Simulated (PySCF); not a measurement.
# triplet C5H5N at 4 levels

Wanted: a comparison of 4 runs (U-r2SCAN/def2-SVP, U-revPBE/def2-SVP, UCAM-B3LYP/def2-SVP, UTPSS/def2-SVP) of triplet C5H5N. 

The calculation is run with PySCF 2.14.0.

**1. The structure to begin with**

C5H5N: 11 atoms, total charge 0, spin state triplet. SMILES of the parent species: `C=C/C=C/C#N`. Geometry: relaxed at GFN2-xTB. This is one conformer, not always the lowest. That shape belongs to the parent species and isn't relaxed for this state.

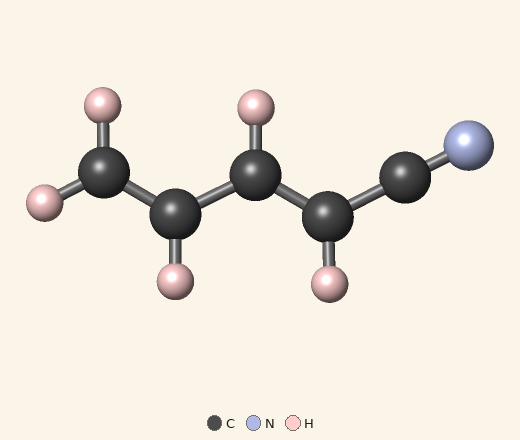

Viewed from a chosen angle; carbon dark grey, nitrogen light blue, hydrogen pink.

**2. A single-point energy at U-r2SCAN/def2-SVP (run 1)**

Contents of input.py:

```python
from pyscf import gto, dft

molecule = gto.Mole()
molecule.atom = '''
C    1.633490  -1.382200  -0.554920
C    0.590390  -0.580690  -0.758590
C   -0.085530   0.115660   0.304280
C   -1.140430   0.922410   0.105760
C   -1.786200   1.591890   1.156590
N   -2.319600   2.141630   2.011730
H    2.124780  -1.894630  -1.363540
H    2.028920  -1.551510   0.433280
H    0.207850  -0.424200  -1.759160
H    0.292480  -0.033610   1.307720
H   -1.546150   1.095260  -0.883140
'''
molecule.spin = 2
molecule.basis = 'def2-svp'
molecule.max_memory = 1860
molecule.verbose = 3
molecule.charge = 0
molecule.build()

mf = dft.UKS(molecule)
mf.xc = 'r2scan'
mf.conv_tol = 1e-10
mf.grids.level = 5
mf.kernel()
if not mf.converged:
    mf = mf.newton().run(mf.mo_coeff, mf.mo_occ)

energy = mf.e_tot
print('E(%s) = %.9f' % ('R2SCAN', energy))
```

The run is started by

```
$ OMP_NUM_THREADS=1 python input.py
```

The program printed:

```text
WARN: HOMO -0.15727917381568 >= LUMO -0.29915774812873

WARN: HOMO -0.104584581179651 >= LUMO -0.169814728883563

WARN: HOMO -0.11640567282021 >= LUMO -0.184586201941364

WARN: HOMO -0.142339490920028 >= LUMO -0.206555454674351

WARN: HOMO -0.140968256158613 >= LUMO -0.201960928744306

WARN: HOMO -0.141401236659266 >= LUMO -0.200756828839554

WARN: HOMO -0.141700737777604 >= LUMO -0.200153426097092

WARN: HOMO -0.141858288376014 >= LUMO -0.199489118030958

WARN: HOMO -0.141959654460324 >= LUMO -0.199460980725994

WARN: HOMO -0.142021307445995 >= LUMO -0.199418016439474

WARN: HOMO -0.142014759243692 >= LUMO -0.199393549929248

WARN: HOMO -0.142050636451895 >= LUMO -0.19941666298253

WARN: HOMO -0.142068241843354 >= LUMO -0.199426146289476

WARN: HOMO -0.142053963956318 >= LUMO -0.199408586631069

WARN: HOMO -0.142061973781967 >= LUMO -0.19941002972091

WARN: HOMO -0.142062061290622 >= LUMO -0.199411493416788

WARN: HOMO -0.142063514151999 >= LUMO -0.199410444359999

WARN: HOMO -0.142063647960627 >= LUMO -0.199410341349032

WARN: HOMO -0.142063628037671 >= LUMO -0.19940973853768

WARN: HOMO -0.142064082406648 >= LUMO -0.199410277703309

converged SCF energy = -247.799269204059  <S^2> = 2.0249972  2S+1 = 3.0166188
E(R2SCAN) = -247.799269204
```

Run time: 3.6 min. Hardware: 1 thread of Arm Neoverse V2, shared host; peak memory 0.63 GiB.

**3. The energy at U-revPBE/def2-SVP (run 2)**

Contents of mol.xyz:

```xyz
11

C      1.633490    -1.382200    -0.554920
C      0.590390    -0.580690    -0.758590
C     -0.085530     0.115660     0.304280
C     -1.140430     0.922410     0.105760
C     -1.786200     1.591890     1.156590
N     -2.319600     2.141630     2.011730
H      2.124780    -1.894630    -1.363540
H      2.028920    -1.551510     0.433280
H      0.207850    -0.424200    -1.759160
H      0.292480    -0.033610     1.307720
H     -1.546150     1.095260    -0.883140
```

Contents of job.py:

```python
from pyscf import gto, dft

system = gto.M(
    atom='mol.xyz',
    basis='def2-svp',
    spin=2,
    verbose=3,
    charge=0,
    max_memory=1860,
)

ks = dft.UKS(system)
ks.xc = 'revpbe'
ks.grids.level = 5
ks.conv_tol = 1e-10
ks.kernel()
if not ks.converged:
    ks = ks.newton().run(ks.mo_coeff, ks.mo_occ)

etot = ks.e_tot
print('Final energy', etot)
```

The run is started by

```
$ OMP_NUM_THREADS=1 python job.py
```

The program printed:

```text
WARN: HOMO -0.156534112082954 >= LUMO -0.290409124563365

WARN: HOMO -0.0842590093393274 >= LUMO -0.162740021728215

WARN: HOMO -0.102140628607872 >= LUMO -0.185221113830786

WARN: HOMO -0.128714080142796 >= LUMO -0.209635729059639

WARN: HOMO -0.127112543741479 >= LUMO -0.207063903283015

WARN: HOMO -0.127404231962288 >= LUMO -0.206350230213466

WARN: HOMO -0.127493038273383 >= LUMO -0.206070333102844

WARN: HOMO -0.127512033493362 >= LUMO -0.205751146963276

WARN: HOMO -0.127562457159103 >= LUMO -0.205737700085692

WARN: HOMO -0.127589339279717 >= LUMO -0.205711306440751

WARN: HOMO -0.127589870159061 >= LUMO -0.20571722382071

WARN: HOMO -0.127582882038261 >= LUMO -0.205709854786118

WARN: HOMO -0.127587279377015 >= LUMO -0.205714482810511

WARN: HOMO -0.127586545147806 >= LUMO -0.205714966631886

WARN: HOMO -0.127586343408505 >= LUMO -0.205714799732493

WARN: HOMO -0.127585994173182 >= LUMO -0.205714668811614

WARN: HOMO -0.127586673326125 >= LUMO -0.205715295840687

converged SCF energy = -247.885120508102  <S^2> = 2.0094516  2S+1 = 3.0062945
Final energy -247.88512050810166
```

Run time: 77 s. Hardware: 1 thread of Arm Neoverse V2, shared host; peak memory 0.6 GiB.

Run 3 isn't shown in full; the table further down has it.

**4. The energy at UTPSS/def2-SVP (run 4)**

Contents of calc.py:

```python
from pyscf import gto, dft

system = gto.M(
    atom='''
C    1.633490  -1.382200  -0.554920
C    0.590390  -0.580690  -0.758590
C   -0.085530   0.115660   0.304280
C   -1.140430   0.922410   0.105760
C   -1.786200   1.591890   1.156590
N   -2.319600   2.141630   2.011730
H    2.124780  -1.894630  -1.363540
H    2.028920  -1.551510   0.433280
H    0.207850  -0.424200  -1.759160
H    0.292480  -0.033610   1.307720
H   -1.546150   1.095260  -0.883140
''',
    basis='def2-svp',
    spin=2,
    max_memory=1860,
    verbose=3,
)

ks = dft.UKS(system, xc='tpss')
ks.grids.level = 5
ks.conv_tol = 1e-10
ks.kernel()
if not ks.converged:
    ks = ks.newton().run(ks.mo_coeff, ks.mo_occ)

e_final = ks.e_tot
print('E(%s) = %.9f' % ('TPSS', e_final))
```

The run is started by

```
$ OMP_NUM_THREADS=1 python calc.py
```

The program printed:

```text
WARN: HOMO -0.158302522247656 >= LUMO -0.294823585999796

WARN: HOMO -0.0896834478046169 >= LUMO -0.164106624728259

WARN: HOMO -0.104066446956195 >= LUMO -0.182922249597127

WARN: HOMO -0.131246625431102 >= LUMO -0.207302027820214

WARN: HOMO -0.129551536706228 >= LUMO -0.203884622003039

WARN: HOMO -0.129937337837596 >= LUMO -0.203018646104534

WARN: HOMO -0.130018864704657 >= LUMO -0.2026748652948

WARN: HOMO -0.130098979376165 >= LUMO -0.202285863186854

WARN: HOMO -0.130167547676787 >= LUMO -0.202270404896109

WARN: HOMO -0.130198562229474 >= LUMO -0.202250798798811

WARN: HOMO -0.13018827617964 >= LUMO -0.202247733250793

WARN: HOMO -0.130190634641003 >= LUMO -0.202251538395391

WARN: HOMO -0.130198382361354 >= LUMO -0.20225820752379

WARN: HOMO -0.130193694308201 >= LUMO -0.202254590114228

WARN: HOMO -0.130194967395692 >= LUMO -0.202254975653328

WARN: HOMO -0.130194742036097 >= LUMO -0.202255171573436

WARN: HOMO -0.130195066908604 >= LUMO -0.202255256031424

WARN: HOMO -0.130195215455141 >= LUMO -0.202255328679418

converged SCF energy = -247.999210375368  <S^2> = 2.0131509  2S+1 = 3.0087545
E(TPSS) = -247.999210375
```

Run time: 3.4 min. Hardware: 1 thread of Arm Neoverse V2, shared host; peak memory 0.63 GiB.

**5. All runs side by side**

```csv
run,level,energy (Eh),dipole moment (D),HOMO energy (eV),⟨S²⟩,wall time
1,U-r2SCAN/def2-SVP,-247.799269,4.32,-3.87,2.025,3.6 min
2,U-revPBE/def2-SVP,-247.885121,4.12,-3.47,2.009,77 s
3,UCAM-B3LYP/def2-SVP,-247.801718,4.23,-5.63,2.031,1.8 min
4,UTPSS/def2-SVP,-247.999210,4.20,-3.54,2.013,3.4 min
```

**6. Outcome**

| quantity | value |
| --- | --- |
| run 4: total energy | -247.99921 Eh |
| run 4: dipole moment | 4.20 D |
| run 4: HOMO energy (highest over α and β) | -3.54 eV |
| run 4: ⟨S²⟩ | 2.013 |

The dipole moment (its size) runs from 4.12 D (U-revPBE/def2-SVP) to 4.32 D (U-r2SCAN/def2-SVP). Totals of different functionals can't be ranked against each other. All runs together took 10 min, the longest 3.6 min.
